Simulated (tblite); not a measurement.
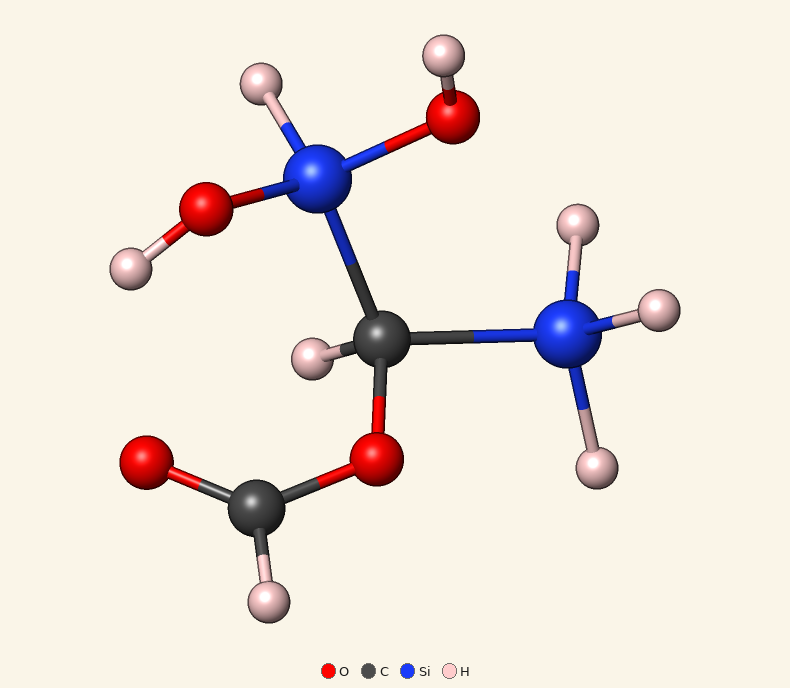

Simulated data, not a measurement (program: tblite).

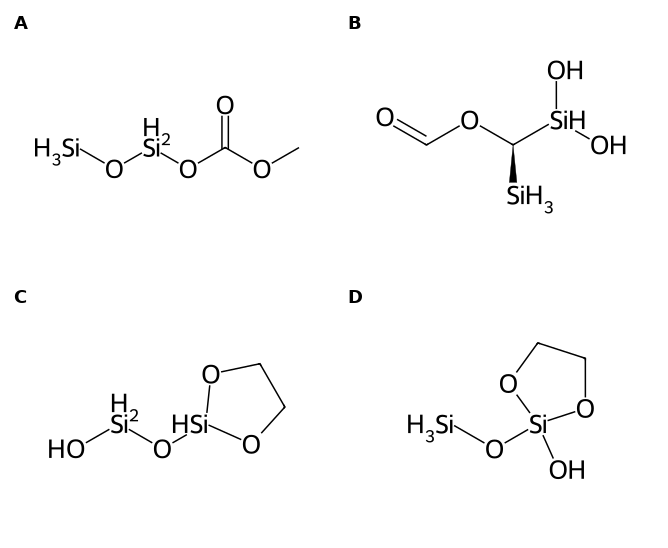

Which structural formula matches the 3D model?

B, `O=CO[C@H]([SiH3])[SiH](O)O`.

Run times: 4 timed runs behind this (inputs of 16 atoms) took 1 to 1.1 s of wall time each, on one thread of Arm Neoverse N1. The hosts were shared with other jobs.
